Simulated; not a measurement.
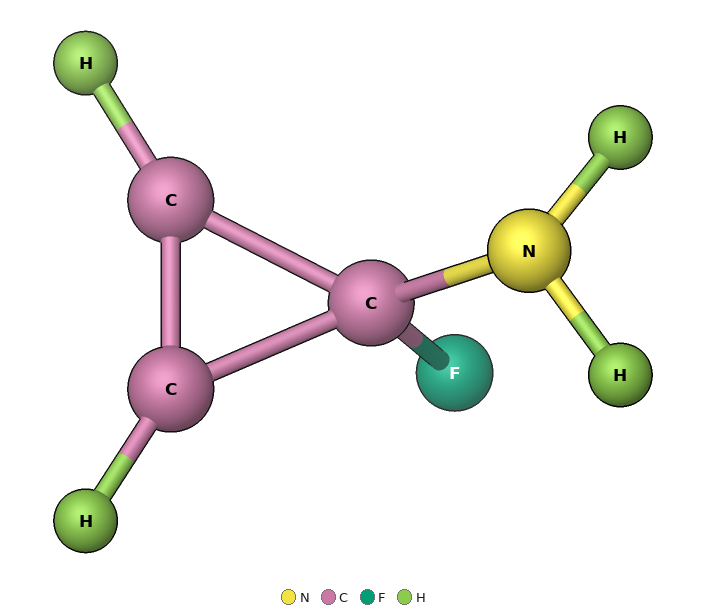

The picture shows the input geometry.

The calculation was set up as follows.

```yaml
crystal:
  periodic: [false, false, false]
  atoms:
    - {symbol: N, position_ang: [-0.377310, 0.877133, -1.012959]}
    - {symbol: C, position_ang: [0.137619, -0.161245, -0.210192]}
    - {symbol: F, position_ang: [0.837017, -1.105861, -0.986536]}
    - {symbol: C, position_ang: [-0.502185, -0.673050, 0.994605]}
    - {symbol: C, position_ang: [0.596536, 0.002040, 1.162960]}
    - {symbol: H, position_ang: [-1.009786, 0.505791, -1.711779]}
    - {symbol: H, position_ang: [0.371765, 1.354895, -1.499691]}
    - {symbol: H, position_ang: [-1.313582, -1.240925, 1.419193]}
    - {symbol: H, position_ang: [1.348626, 0.394822, 1.827197]}
basis:
  gaussian: {orbitals: def2-SVP}
hamiltonian: {xc: {name: revPBE}, dispersion: d3bjatm}
md: {timestep: 0.5 fs, n_steps: 50, ensemble: nvt_nose_hoover, temperature: 500, initial_velocities: maxwell_boltzmann, seed: 675}
```

Command:

```sh
dft run in.yaml --threads 2 --pin off --events-out ev --progress --plain --max-ram 4352MiB
```

Result (its end):

```
mean field -7372.56292082 eV, -270.9366900375 hartree, gradient 1.4e-5 eV, S^2 0.000000; 0 other end points of the search recorded, 0 dependent functions left out
the calculation of the forces begins
reference -7372.56295651 eV, -270.9366913490 hartree; 19, 19 occupied and 71, 71 virtual orbitals, 1026 factors
1026 factors; their error is unknown
mean field -7372.56292082 eV, -270.9366900375 hartree, gradient 1.4e-5 eV, S^2 0.000000; 1 other end points of the search recorded, 0 dependent functions left out
the calculation of the forces begins
reference -7372.56295651 eV, -270.9366913490 hartree; 19, 19 occupied and 71, 71 virtual orbitals, 1026 factors
md step    50: t =    25.00 fs  T =   268.4 K  F+E_penalty+E_count = -7372.96364170 eV  E_kin = 0.242858 eV  conserved = -7372.72576239 eV  (51 SCF iters)
Total energy: -7372.96367738 eV, -270.9514175696 hartree
Atom 0 at    -0.386556     0.901827    -1.000404 Å, force    -0.071274     1.087588    -1.315023 eV/Å
Atom 1 at     0.149034    -0.073999    -0.189884 Å, force     1.104363    -1.966636    -0.565635 eV/Å
Atom 2 at     0.847104    -1.189347    -1.014970 Å, force    -0.358582     1.381825     0.716832 eV/Å
Atom 3 at    -0.482285    -0.686985     0.952859 Å, force    -0.669876    -0.049862     0.385416 eV/Å
Atom 4 at     0.590577     0.041733     1.222934 Å, force    -0.310581    -0.349560    -0.491044 eV/Å
Atom 5 at    -1.219489     0.562261    -1.510420 Å, force     0.325118     0.019891     0.030406 eV/Å
Atom 6 at     0.298102     1.263684    -1.708871 Å, force    -0.552447    -0.322571     0.674810 eV/Å
Atom 7 at    -1.330153    -1.341133     1.190959 Å, force     0.107774     0.063662     0.313307 eV/Å
Atom 8 at     1.284800     0.413610     1.965509 Å, force     0.425505     0.135663     0.250932 eV/Å
Dipole moment:    -0.247832     0.220449     0.128108 e Å
```

Self-consistency was reached.

The calculation behind this (9 atoms in its input) took 68 s of wall time on 2 threads of Arm Neoverse V1. The host was shared, and the program was a development build.
